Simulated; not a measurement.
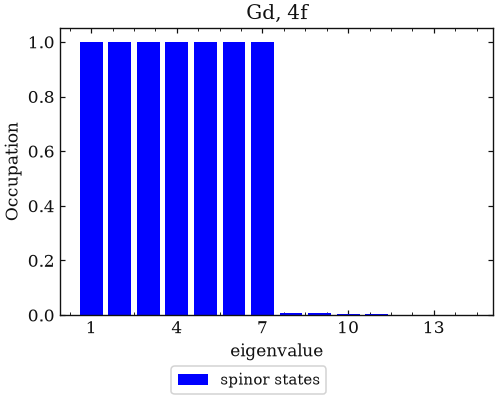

Eigenvalues of the local occupation matrix of the f shell (Löwdin-orthogonalised atomic projectors).

System: GdBi (slab), 2 atoms in the cell, square type.

```cif
data_structure
_symmetry_space_group_name_H-M 'P 1'
_symmetry_Int_Tables_number 1
_cell_length_a 4.3411
_cell_length_b 4.3411
_cell_length_c 28.0000
_cell_angle_alpha 90.000
_cell_angle_beta 90.000
_cell_angle_gamma 90.000
_cell_volume 527.67
loop_
_atom_site_label
_atom_site_type_symbol
_atom_site_fract_x
_atom_site_fract_y
_atom_site_fract_z
_atom_site_occupancy
Gd1 Gd 0.00000 0.00000 0.50001 1
Bi1 Bi 0.50000 0.50000 0.49999 1
```

Level of theory: DFT PBE+U+D3(BJ), spin-orbit coupling, plane waves, PAW, Ueff = 6 eV on Gd f, 10×10×1 k mesh, 420 eV cutoff.

**How many states of the shell are filled, counting eigenvalues over 0.6?**

Counting eigenvalues over 0.6 as filled, Gd has 7 filled f states (f⁷); the eigenvalues sum to 7.0.

The run is magnetic, with a net spin moment of 7.0 μB a cell, so time reversal doesn't pair the spinor levels. The run may have settled in a state above the lowest, so this need not be the ground state. Open shells can settle in several states, and this one need not be the lowest.

The PBE+U+D3(BJ) single point with spin-orbit coupling behind this (2 atoms in its input) took 5.1 min on 4 threads of Arm Neoverse V2, with a peak memory of 4.7 GiB. The command was `dft run input.yaml --threads 4 --pin off --max-ram 10240MiB --backend cpu --events-out ev --progress --plain --runs-dir out`. The host was shared with other jobs. The program was a development build.
